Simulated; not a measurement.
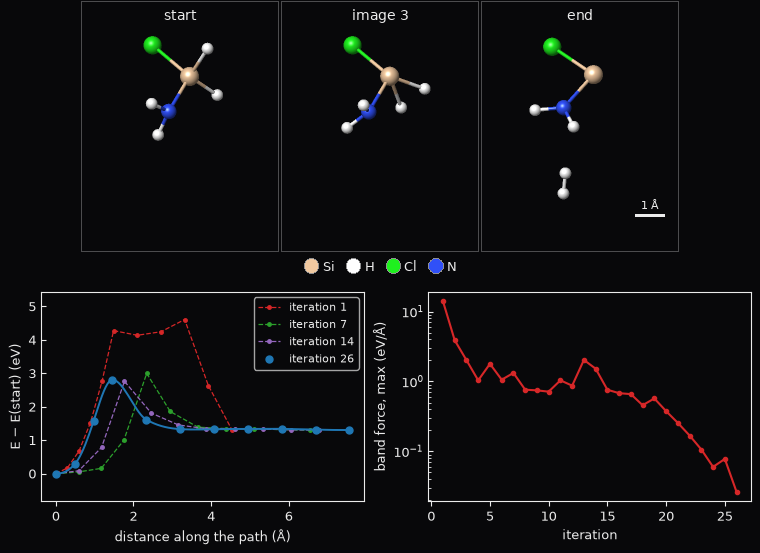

NEB run on SiNH₄Cl. Images are numbered from 0 (start) to 10 (end). The plot follows the band through its iterations. A ball-and-stick model, seen from a free direction.

These are results of an electronic-structure code, RKS PBE-D4/def2-SVP, not measurements. Run with 9 movable images; climbing image; force threshold 0.03 eV/Å; iteration limit 60; starting path through a guess of the saddle point.

**How did the profile develop, and is the result final?**

The run is converged, with reservations. The band converged in 26 iterations. The largest component of the band force went from 14 to 0.026 eV/Å. The climbing image converged on the top of the path. Its vibrational analysis gives one imaginary mode (1169i cm⁻¹), as a transition state must have. The first iteration put the highest image at 4.61 eV. The highest point, image 3, lies 2.81 eV above the start and 1.50 eV above the end; the end is at +1.31 eV relative to the start.

Wall time of the runs: PBE-D4/def2-SVP vibrational analysis, 16 s; PBE-D4/def2-SVP path search (7 atoms), 2.1 min. They ran on one thread of AMD EPYC 9R45 (Zen 5). The times give a sense of scale, and aren't a controlled comparison. The hosts were shared, so the times are rough. The program was a development build.
